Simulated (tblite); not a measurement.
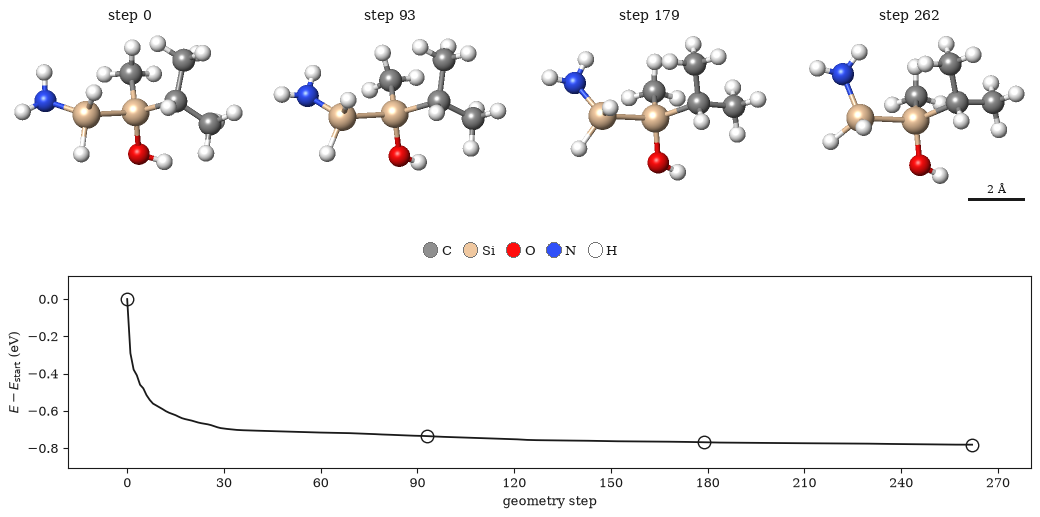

Frames of a relaxation of C₄H₁₅NOSi₂, marked on the history of the run. A ball-and-stick model, seen at a tilt.

Level of theory: GFN2-xTB geometry optimisation, gas phase in tblite. 

Q: What happens along the run?

A: The atom that moves furthest after the best rigid fit is an H atom (1.70 Å). By element the largest moves are H 1.70 Å, N 1.24 Å, C 0.95 Å, O 0.76 Å, Si 0.31 Å. Some distances before and after: C–Si 1.862 → 1.932 Å, O–Si 1.706 → 1.642 Å, Si–Si 2.236 → 2.299 Å, N–Si 1.785 → 1.729 Å. Bond angles that change, for instance: Si–N–H 107.4° → 119.5°, Si–N–H 108.6° → 118.4°, Si–Si–H 106.8° → 116.2°. Among other motions, groups turn about Si–Si by about 70°, C–Si by about 50°, O–Si by about 35°. Over 262 geometry steps the energy falls by 0.781 eV. The run took 4.5 s on 1 thread of Arm Neoverse N1, with other jobs on the host. From step 0 to 93: H atoms move most (0.64 Å), energy −0.735 eV. From step 93 to 179: an H atom moves most (0.86 Å), energy −0.033 eV. From step 179 to 262: an H atom moves most (0.96 Å), energy −0.012 eV.

```csv
step,"E − E(0), eV"
0,0.0000
1,-0.2905
2,-0.3782
3,-0.4090
4,-0.4597
5,-0.4788
6,-0.5154
7,-0.5410
8,-0.5606
9,-0.5703
10,-0.5795
23,-0.6659
37,-0.7042
50,-0.7117
63,-0.7169
76,-0.7235
90,-0.7332
103,-0.7413
116,-0.7492
129,-0.7572
143,-0.7600
156,-0.7633
169,-0.7651
182,-0.7693
196,-0.7711
209,-0.7733
222,-0.7745
235,-0.7765
249,-0.7793
262,-0.7809
```
